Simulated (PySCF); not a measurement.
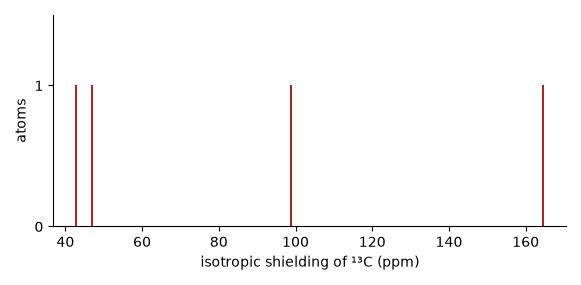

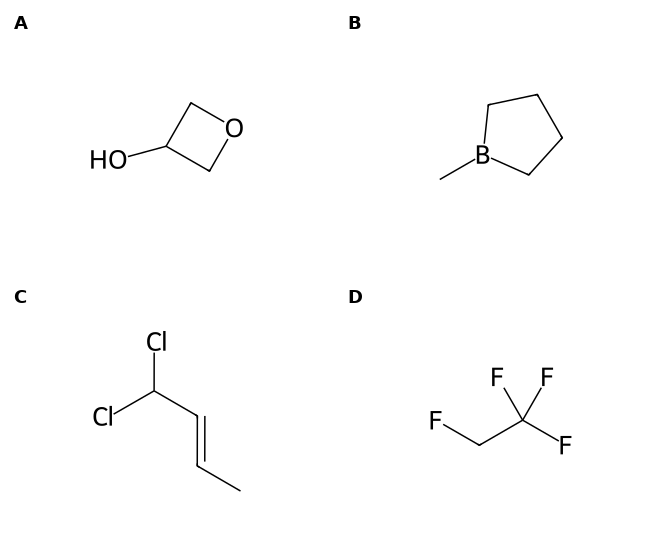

The sticks are computed shieldings of one of the molecules, for one fixed geometry (PBE0-D3(BJ)/def2-SVP) without averaging over rotations. Low shielding means a high chemical shift. Method: GIAO PBE0/pcSseg-1 NMR shielding, non-relativistic, IEF-PCM acetonitrile (PySCF 2.14.0).

Question: Match the spectrum to a structure.

Answer: C, `C/C=C/C(Cl)Cl`. Its 4 C atoms give lines at 42.9, 46.9, 98.9, 164.5 ppm.

Timing: 4 timed runs behind this (PBE0/pcSseg-1 NMR shielding; inputs of 8 to 17 atoms) needed 20 to 50 s of wall time each, on one thread (processor not recorded).
